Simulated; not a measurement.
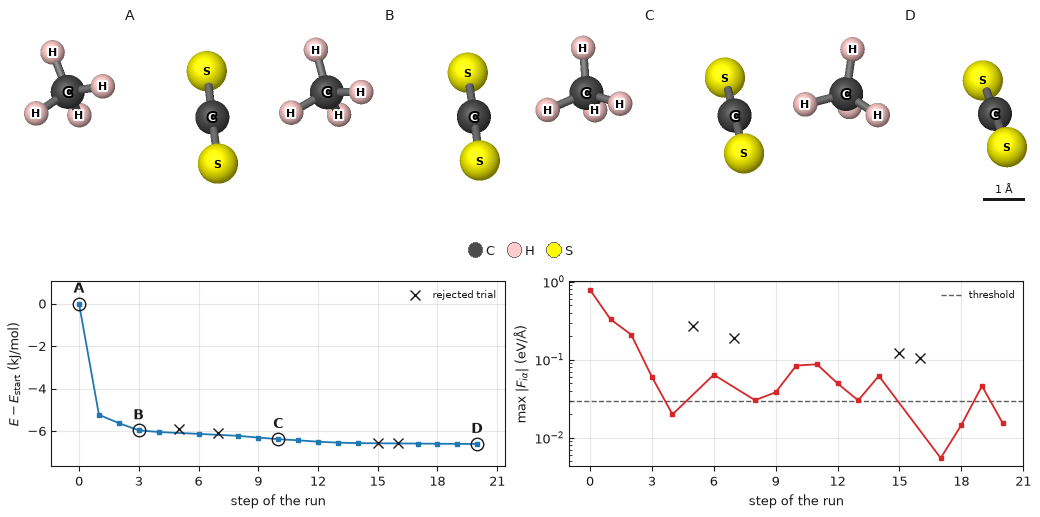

Frames of a relaxation of C₂H₄S₂ (coarse preliminary run), marked on the history of the run. A ball-and-stick model, seen from a free direction.

Level of theory: RKS PBE-D4/def2-SVP.

Input
```yaml
crystal:
  periodic: [false, false, false]
  atoms:
    - {symbol: C, position_ang: [0.090900, 0.017900, -1.375000]}
    - {symbol: H, position_ang: [-0.760000, 0.443900, -1.890100]}
    - {symbol: H, position_ang: [0.574700, 0.784100, -0.783100]}
    - {symbol: H, position_ang: [0.792400, -0.375100, -2.099100]}
    - {symbol: H, position_ang: [-0.243700, -0.782100, -0.727200]}
    - {symbol: S, position_ang: [-1.224000, 1.076200, 2.118900]}
    - {symbol: C, position_ang: [-0.150500, -0.028900, 2.292400]}
    - {symbol: S, position_ang: [0.920300, -1.136100, 2.463200]}
basis:
  gaussian: {orbitals: def2-SVP}
hamiltonian: {xc: pbe, dispersion: d4}
relax: {f_tol: 0.03, max_steps: 250}
```

Run as
```bash
dft run in.yaml --threads 4 --pin off --events-out ev --progress --plain --max-ram 9574MiB
```

### What happens along the run?

The energy falls by 6.61 kJ/mol in 16 accepted moves (20 points after the start). Largest force component: 0.79 eV/Å at the start, 0.015 eV/Å at the end. The line search rejected the trial steps at points 5, 7, 15, 16 of the run, counted from 0. The forces were under the threshold at step 4 (counted from 0), but the run went on from there. The atom that moves furthest after the best rigid fit is H5 (0.72 Å). Largest moves by element: H 0.72 Å, S 0.53 Å, C 0.11 Å. Near-neighbour distances that change, for instance: C1–H2 1.082 → 1.106 Å, C7–S8 1.550 → 1.570 Å. From step 0 to 3: H5 moves most (0.17 Å), energy −5.96 kJ/mol. From step 3 to 10: H5 moves most (0.28 Å), energy −0.41 kJ/mol. From step 10 to 20: H5 moves most (0.30 Å), energy −0.23 kJ/mol.

Limits of the set-up: the start holds two separate molecules, 3.1 Å apart at their closest, whose relative position is a soft coordinate.

Cost: the run behind this (8 atoms in its input) needed 13 s on 4 threads of Arm Neoverse V1. The host was shared, so the time is rough. The program was a development build.
